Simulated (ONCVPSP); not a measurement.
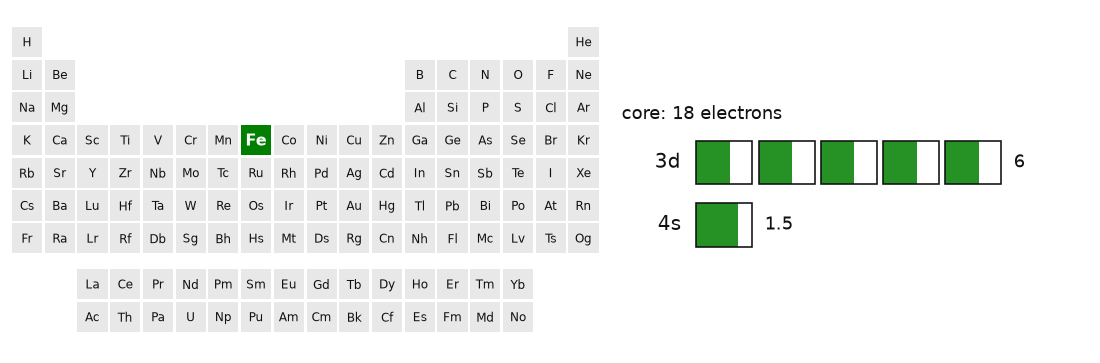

Fig. 1: Left, the place of iron in the periodic table; right, the valence shells of the reference configuration: a box for each of the 2l + 1 orbitals, shaded by the share of the shell that is filled, with the electron count at the right.

Pseudopotential generation for Fe

Iron (Fe, Z = 26), core [Ar], reference valence 3d6 4s1.5 (an ion of charge +0.5), valence charge 8. Computed at this level: ONCV potential, LDA (Perdew-Wang 92), scalar-relativistic, made with ONCVPSP 4.0.1.

The input:
```
# ATOM AND REFERENCE CONFIGURATION
# atsym  z   nc   nv     iexc    psfile
  Fe 26.00    5    2  -001012      upf
#
#   n    l    f
    1    0    2.00
    2    0    2.00
    2    1    6.00
    3    0    2.00
    3    1    6.00
    3    2    6.00
    4    0    1.50
#
# PSEUDOPOTENTIAL AND OPTIMIZATION
# lmax
    2
#
#   l,   rc,      ep,       ncon, nbas, qcut
    0    2.15    0.00    3    7    2.70
    1    2.00    0.09    5    9    4.30
    2    0.90    0.00    3    7   12.10
#
# LOCAL POTENTIAL
# lloc, lpopt,  rc(5),   dvloc0
    4    5    0.75    0.00
#
# VANDERBILT-KLEINMAN-BYLANDER PROJECTORs
# l, nproj, debl
    0    3    0.30
    1    2    2.80
    2    2    1.80
#
# MODEL CORE CHARGE
# icmod, fcfact, rcfact
    3    4.75    1.35
#
# LOG DERIVATIVE ANALYSIS
# epsh1, epsh2, depsh
   -2.00    5.00    0.02
#
# OUTPUT GRID
# rlmax, drl
    6.00    0.01
#
# TEST CONFIGURATIONS
# ncnf
    4
# nvcnf
#   n    l    f
    2
    3    2    6.00
    4    0    2.00
#
    2
    3    2    6.00
    4    0    1.00
#
    2
    3    2    6.00
    4    0    0.00
#
    2
    3    2    7.00
    4    0    1.00
#
```

Hardware: 1 CPU thread, shared host.

Launched with:
```bash
oncvpsp.x < Fe.dat > Fe.out
```

Log (extracts):
```
ONCVPSP  (Optimized Norm-Conservinng Vanderbilt PSeudopotential)
scalar-relativistic version 4.0.1

#   n    l    f        energy (Ha)
    1    0    2.00    -2.5678212E+02
    2    0    2.00    -3.0205724E+01
    2    1    6.00    -2.5799692E+01
    3    0    2.00    -3.5876223E+00
    3    1    6.00    -2.3535988E+00
    3    2    6.00    -4.3473470E-01
    4    0    1.50    -3.2835623E-01

Reference configufation results
  iterations    28
  all-electron total energy (Ha)   -1.27005704D+03

Begin loop to  construct optimized pseudo wave functions
and semi-local pseudopoentials for all angular momenta

WARNING wellstate: negative energy specified for n= 5 l=  0
WARNING scattering state with energy  0.25000000
WARNING will be used for the first projector

   Wellstate for l =  0  n =  5
     eigenvalue =   0.2500
     asymptotic potential =   0.7500
     half-point radius =  5.7262

   Wellstate for l =  0  n =  6
     eigenvalue =   0.5500
     asymptotic potential =   1.0500
     half-point radius =  7.5930

Calculating optimized projector #   1

 for l=   0

    Fraction of norm inside rc  0.286527
    Optimizing pswf for qcut=   2.70 a_B^-1,  ecut=   3.63 Ha
    Residual kinetic energy error=  1.95D-03 Ha

    Energy error per electron        Cutoff
         Ha          eV             Ha
         0.01000     0.27211        2.40
         0.00100     0.02721        4.47
         0.00010     0.00272       25.90
         0.00001     0.00027       42.99

Calculating optimized projector #   2

 for l=   0

    Fraction of norm inside rc  0.166031
    Optimizing pswf for qcut=   2.70 a_B^-1,  ecut=   3.63 Ha
    Residual kinetic energy error=  2.97D-03 Ha

    Energy error per electron        Cutoff
         Ha          eV             Ha
         0.01000     0.27211        2.78
         0.00100     0.02721        5.14
         0.00010     0.00272       27.70
         0.00001     0.00027       56.49

Calculating optimized projector #   3

 for l=   0

    Fraction of norm inside rc  0.101635
    Optimizing pswf for qcut=   2.70 a_B^-1,  ecut=   3.63 Ha
    Residual kinetic energy error=  3.34D-03 Ha

    Energy error per electron        Cutoff
         Ha          eV             Ha
         0.01000     0.27211        2.86
         0.00100     0.02721        4.98
         0.00010     0.00272       17.12
         0.00001     0.00027       55.35

WARNING wellstate: moderately localized bound state found for n= 4 l=  1
WARNING scattering state with energy  0.05000000
WARNING will be used for the first projector

   Wellstate for l =  1  n =  5
     eigenvalue =   0.0500
     asymptotic potential =   0.5500
     half-point radius = 14.4173

   Wellstate for l =  1  n =  6
     eigenvalue =   2.8500
     asymptotic potential =   3.3500
     half-point radius =  3.6446

Calculating optimized projector #   1

 for l=   1

    Fraction of norm inside rc  0.044750
    Optimizing pswf for qcut=   4.29 a_B^-1,  ecut=   9.21 Ha
    Residual kinetic energy error=  6.60D-04 Ha

    Energy error per electron        Cutoff
         Ha          eV             Ha
         0.01000     0.27211        0.87
         0.00100     0.02721        6.65
         0.00010     0.00272       52.89
         0.00001     0.00027       64.77

Calculating optimized projector #   2

 for l=   1

    Fraction of norm inside rc  0.134821
    Optimizing pswf for qcut=   4.29 a_B^-1,  ecut=   9.21 Ha
    Residual kinetic energy error=  1.04D-01 Ha

    Energy error per electron        Cutoff
         Ha          eV             Ha
         0.01000     0.27211       17.65
         0.00100     0.02721       72.96
         0.00010     0.00272       84.84
         0.00001     0.00027       93.15

   Wellstate for l =  2  n =  4
     eigenvalue =   1.3653
     asymptotic potential =   1.8653
     half-point radius =  2.3021

Calculating optimized projector #   1

 for l=   2

    Fraction of norm inside rc  0.447460
    Optimizing pswf for qcut=  12.12 a_B^-1,  ecut=  73.47 Ha
    Residual kinetic energy error=  1.54D-03 Ha

    Energy error per electron        Cutoff
         Ha          eV             Ha
         0.01000     0.27211       62.23
         0.00100     0.02721       83.09
         0.00010     0.00272      254.95

Calculating optimized projector #   2

 for l=   2

    Fraction of norm inside rc  0.117729
    Optimizing pswf for qcut=  12.12 a_B^-1,  ecut=  73.47 Ha
    Residual kinetic energy error=  1.04D-03 Ha

    Energy error per electron        Cutoff
         Ha          eV             Ha
         0.01000     0.27211       60.14
         0.00100     0.02721       73.94
         0.00010     0.00272      128.33
         0.00001     0.00027      324.12

Construct Vanderbilt / Kleinmman-Bylander projectors

B matrix Hermiticity error, ll=   0
   1   2    1.9251E-05
   1   3   -2.5021E-05
   2   3    7.6819E-06

  Orthonormal projector coefficients -8.9743E+01  8.1310E+00  6.5368E-01

B matrix Hermiticity error, ll=   1
   1   2    6.2117E-05

  Orthonormal projector coefficients -8.0745E+01  3.3283E+00

B matrix Hermiticity error, ll=   2
   1   2    2.3366E-04

  Orthonormal projector coefficients -1.2251E+01 -4.6218E+00

Model core correction analysis
  based on d2Exc/dn_idn_j

d2excae - all-electron derivatives

   -2.524969D-02   -8.417038D-03
   -8.414345D-03   -3.381286D-02

d2excps - pseudofunction derivatives with no core correction

   -5.133299D-02   -1.025273D-02
   -1.025008D-02   -3.510396D-02

rms 2nd derivative error    1.312198E-02

rmatch, rhocmatch    1.2760    1.9479

Teter function model core charge with specified parameters

d2excps - pseudofunction derivatives with core correction

   -3.852999D-02   -8.686899D-03
   -8.684168D-03   -3.397879D-02

rms 2nd derivative error    6.643407E-03

Pseudoatom total energy  -21.203786

Diagnostic tests using Vanderbilt-Kleinman-Bylander pseudopotentials
  1 or more projectors used as specified by nproj input data

   l    rcore       rmatch      e in        delta e   norm test  slope test

   0   2.1600867   2.2256716  -0.3283562   0.0000311   1.0000374   0.9986782
   0   2.1600867   2.2256716   0.2500000   0.0001520   1.0000834   1.0000834
   0   2.1600867   2.2256716   0.5500000   0.0001427   1.0001400   1.0001400

   1   2.0104599   2.0715018   0.0500000   0.0000047   1.0002096   1.0002096
run_diag: lschvkbbe ERROR   2   3   1  60  2.85000000E+00  2.51500000E+00
   1   2.0104599   2.0715018   2.8500000  -0.3350000   1.8341774   0.1271099

   2   0.9019158   0.9292999  -0.4347347  -0.0002229   1.0000151   0.9992540
   2   0.9019158   0.9292999   1.3652653  -0.0002841   1.0002672   1.0002672

 Testing for bound ghosts
   n   l    E NL Schr. Eq   E Basis Diag.   E Cutoff

       0                      -66.929550     55.78  WARNING - GHOST(-)
       0                       -2.760090     55.78  WARNING - GHOST(-)
   1   0       -0.328325       -0.323145     55.78

       1                      -65.547329     97.09  WARNING - GHOST(-)
       1                       -0.974921     97.09  WARNING - GHOST(-)
   2   1       -0.159061       -0.124199     97.09

   3   2       -0.434958       -0.384067    316.35

 Testing for highly-localized positive-energy ghosts
       l    <radius>/rc     E Basis Diag.   E Cutoff

       0        0.978244        4.503460     55.78  WARNING - GHOST(+)

Test configuration 0

   n   l     f        eae           eps        diff
   1   0  2.0000 -256.78212205
   2   0  2.0000  -30.20572418
   2   1  6.0000  -25.79969167
   3   0  2.0000   -3.58762228
   3   1  6.0000   -2.35359879
   3   2  6.0000   -0.43473470   -0.43495760   -2.23D-04
   4   0  1.5000   -0.32835623   -0.32832508    3.11D-05

    Total energies and differences
      AE_ref= -1.27005704D+03  AE_tst= -1.27005704D+03  dif=  0.00D+00
      PS_ref= -2.12037859D+01  PS_tst= -2.12037859D+01  dif=  2.49D-14
      PSP excitation error= -2.49D-14

Test configuration 1

   n   l     f        eae           eps        diff
   1   0  2.0000 -256.63032263
   2   0  2.0000  -30.05692186
   2   1  6.0000  -25.65062819
   3   0  2.0000   -3.43659968
   3   1  6.0000   -2.20238692
   3   2  6.0000   -0.28490252   -0.28586440   -9.62D-04
   4   0  2.0000   -0.20146417   -0.20129406    1.70D-04

    Total energies and differences
      AE_ref= -1.27005704D+03  AE_tst= -1.27018906D+03  dif= -1.32D-01
      PS_ref= -2.12037859D+01  PS_tst= -2.13357629D+01  dif= -1.32D-01
      PSP excitation error= -4.25D-05

Test configuration 2

   n   l     f        eae           eps        diff
   1   0  2.0000 -256.94882019
   2   0  2.0000  -30.36854067
   2   1  6.0000  -25.96284607
   3   0  2.0000   -3.75283628
   3   1  6.0000   -2.51896474
   3   2  6.0000   -0.59804520   -0.59742775    6.17D-04
   4   0  1.0000   -0.46403105   -0.46427499   -2.44D-04

    Total energies and differences
      AE_ref= -1.27005704D+03  AE_tst= -1.26985927D+03  dif=  1.98D-01
      PS_ref= -2.12037859D+01  PS_tst= -2.10059526D+01  dif=  1.98D-01
      PSP excitation error= -6.54D-05

Test configuration 3

   n   l     f        eae           eps        diff
   1   0  2.0000 -257.31913211
   2   0  2.0000  -30.72822338
   2   1  6.0000  -26.32344989
   3   0  2.0000   -4.11789648
   3   1  6.0000   -2.88415261
   3   2  6.0000   -0.95677749   -0.95425005    2.53D-03

    Total energies and differences
      AE_ref= -1.27005704D+03  AE_tst= -1.26925344D+03  dif=  8.04D-01
      PS_ref= -2.12037859D+01  PS_tst= -2.03993575D+01  dif=  8.04D-01
      PSP excitation error= -8.33D-04

Test configuration 4

   n   l     f        eae           eps        diff
   1   0  2.0000 -256.46618288
   2   0  2.0000  -29.87133106
   2   1  6.0000  -25.46719965
   3   0  2.0000   -3.27058248
   3   1  6.0000   -2.04119386
   3   2  7.0000   -0.14927524   -0.14634440    2.93D-03
   4   0  1.0000   -0.16422937   -0.16618576   -1.96D-03

    Total energies and differences
      AE_ref= -1.27005704D+03  AE_tst= -1.27021980D+03  dif= -1.63D-01
      PS_ref= -2.12037859D+01  PS_tst= -2.13637820D+01  dif= -1.60D-01
      PSP excitation error= -2.77D-03
```

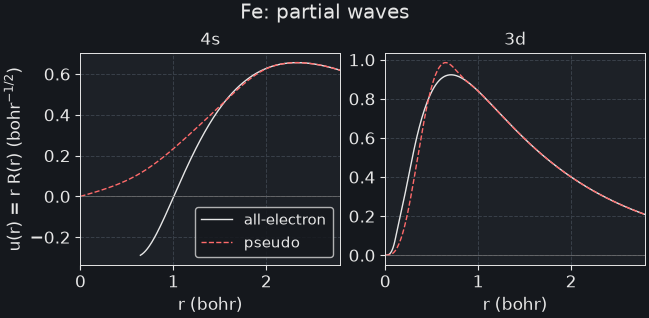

Fig. 2: Partial waves u(r) = r R(r), all-electron (solid) and pseudo (dashed). The innermost oscillations of some all-electron curves aren't drawn. Reference configuration 3d6 4s1.5.

- Matching radii: 4s at 2.15 bohr; 3d at 0.90 bohr. The curves merge smoothly, so the plot gives these only roughly.
- Nodes of the pseudo-waves: 4s has no node; 3d has no node.
- Cutoffs needed: 83 Ha (loose) and 255 Ha (tight), as the cutoffs at which the residual kinetic energy of the hardest occupied pseudo-wave falls to 1 and 0.1 mHa per electron. The potential isn't sound: its ghost test gives GHOST(-) flagged for s at -1821.2 eV, s at -75.1 eV, p at -1783.6 eV, p at -26.5 eV; GHOST(+) flagged for s at 122.5 eV.

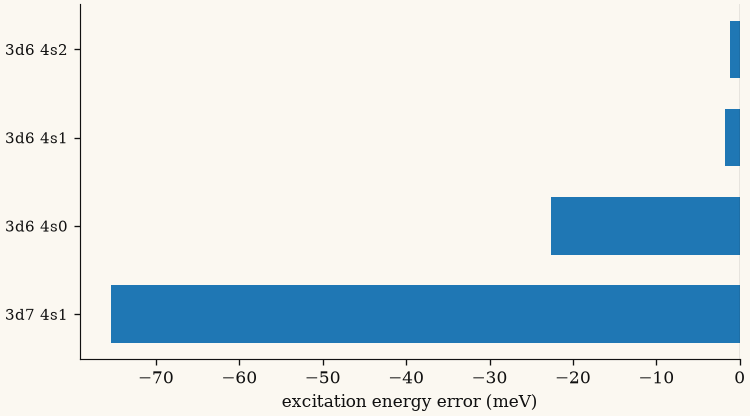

Fig. 3: Errors, all-electron minus pseudo, of the energies of valence configurations relative to the unpolarised reference 3d6 4s1.5.

- Worst configuration: 3d7 4s1 (neutral): the error is -75 meV on an all-electron energy of -4.43 eV relative to the reference, or 1.7 %.
- Configurations within 10 meV and within 50 meV: 2 and 3 of 4.
- Errors in meV: 3d6 4s2: -1.2; 3d6 4s1: -1.8; 3d6 4s0: -23; 3d7 4s1: -75.

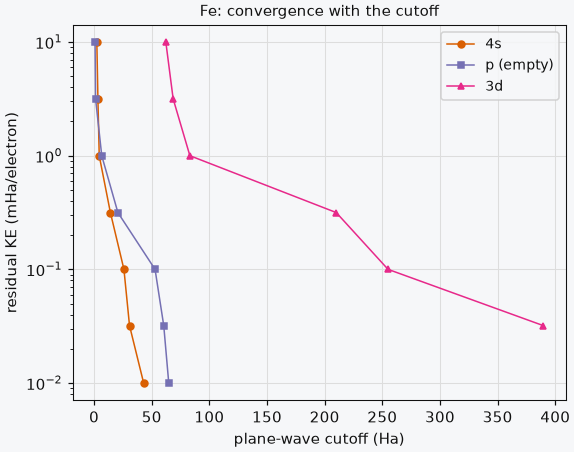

Fig. 4: Residual kinetic energy of the pseudo-waves (the first of each channel, and further valence shells) beyond the plane-wave cutoff, as the generator prints it.

- Hardest wave at 1 mHa per electron: 3d, with rc = 0.90 bohr and qcut = 12.1 1/bohr. The optimisation minimises, but can't always remove, the kinetic energy above qcut²/2 = 73.2 Ha, and a larger rc would as a rule soften the wave at some cost in transferability.
- Cutoffs for the occupied states: 83 Ha for 1 mHa and 255 Ha for 0.1 mHa per electron. The first is set by 3d.
- Cutoffs for 1 mHa per electron: 3d: 83 Ha; p (empty): 6.7 Ha; 4s: 4.5 Ha.

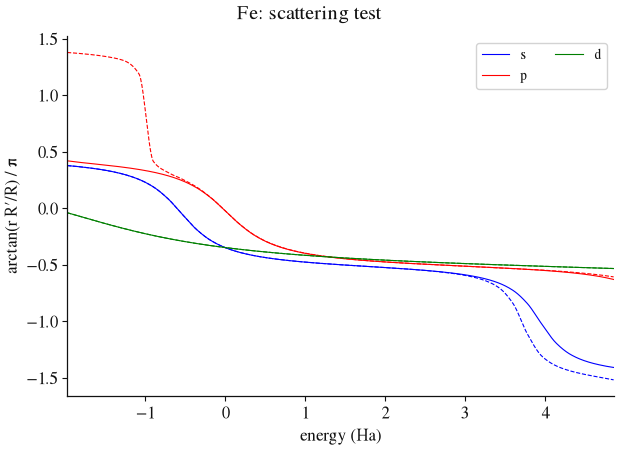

Fig. 5: Unwrapped phase arctan(r R′/R) in units of π against energy, all-electron (solid) and pseudo (dashed); the pseudo phase is matched to the all-electron one at the reference energy. Here R(r) is the radial function. A near-vertical step is a level narrower than the spacing of the points behind the curves. Not drawn: f: not judged.

- Range over which the phases agree within 0.05 rad: s: up to about 3.2 Ha; p: between about -0.6 and 4.7 Ha; d: over the whole range drawn.
- Ghost states: Going away from the reference energies, the phases part by more than π/2 in: p at about -1.0 Ha (below its reference energy, pseudo phase higher, at the flagged ghost). Such a step is either a state that only one of the two atoms has or an ordinary level shifted in energy. The separate test gives: GHOST(-) flagged for s at -1821.2 eV, s at -75.1 eV, p at -1783.6 eV, p at -26.5 eV; GHOST(+) flagged for s at 122.5 eV. The other bound ghosts lie below the range of the plot.

Results in brief:

- outcome: generated, with a ghost state
- cutoffs needed: 83 Ha and 255 Ha (the cutoffs at which the residual kinetic energy of the hardest occupied pseudo-wave falls to 1 and 0.1 mHa per electron)
- ghost test: GHOST(-) flagged for s at -1821.2 eV, s at -75.1 eV, p at -1783.6 eV, p at -26.5 eV; GHOST(+) flagged for s at 122.5 eV
- largest excitation error: -75 meV (all-electron minus pseudo) for 3d7 4s1, out of 4 test configurations
- rms error of d²Exc/dni dnj: 13.12 mHa without and 6.64 mHa with the model core
- range over which the phases arctan(r R′/R) at the test radius agree within 0.05 rad (a looser test near the poles than one of phase shifts): s: up to about 3.2 Ha; p: between about -0.6 and 4.7 Ha; d: over the whole range computed; f: not judged, local potential alone
- wall time: 7.8 s

Notes:

The potential has a bound ghost state, so it can't be used as it stands. Warnings of the program, in the generation or the tests: wellstate: moderately localized bound state found for n= 4 l= 1; wellstate: negative energy specified for n= 5 l= 0.
